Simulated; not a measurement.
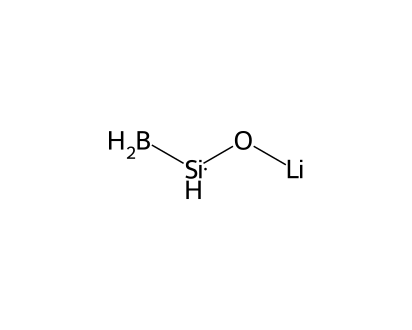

Structural formula above. Charge 0, doublet. The geometry was computed by an optimisation with PBE0-D4/def2-TZVP. No frequency run is at hand to confirm it as a minimum.

What does the molecule look like in three dimensions?

Formula BH₃LiOSi. Its SMILES string is `[Li][O][SiH]B`. Among its groups: Si–H bond, Si–O bond, B–H bond. The point group is Cs. It is an open-shell species. All atoms lie on one plane. Coordination, clear cases only: 1 Si trigonal planar; 1 B trigonal planar.

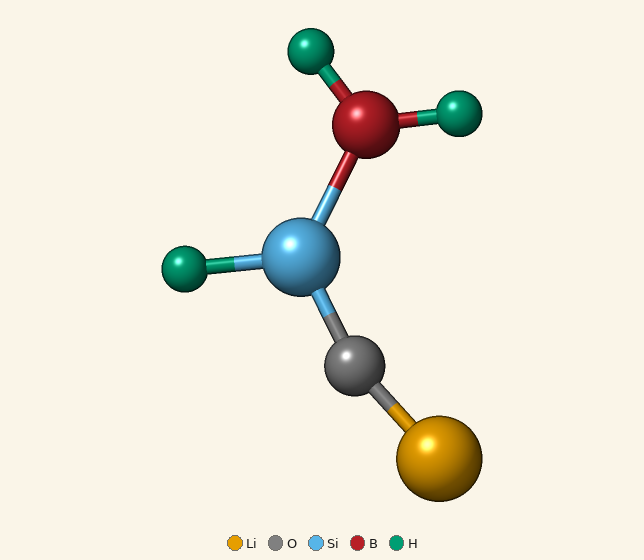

The PBE0-D4/def2-TZVP relaxation behind this (7 atoms in its input) took 46 s of wall time on 2 threads of Arm Neoverse V2. The host was shared, so the time is rough. The program was a development build.
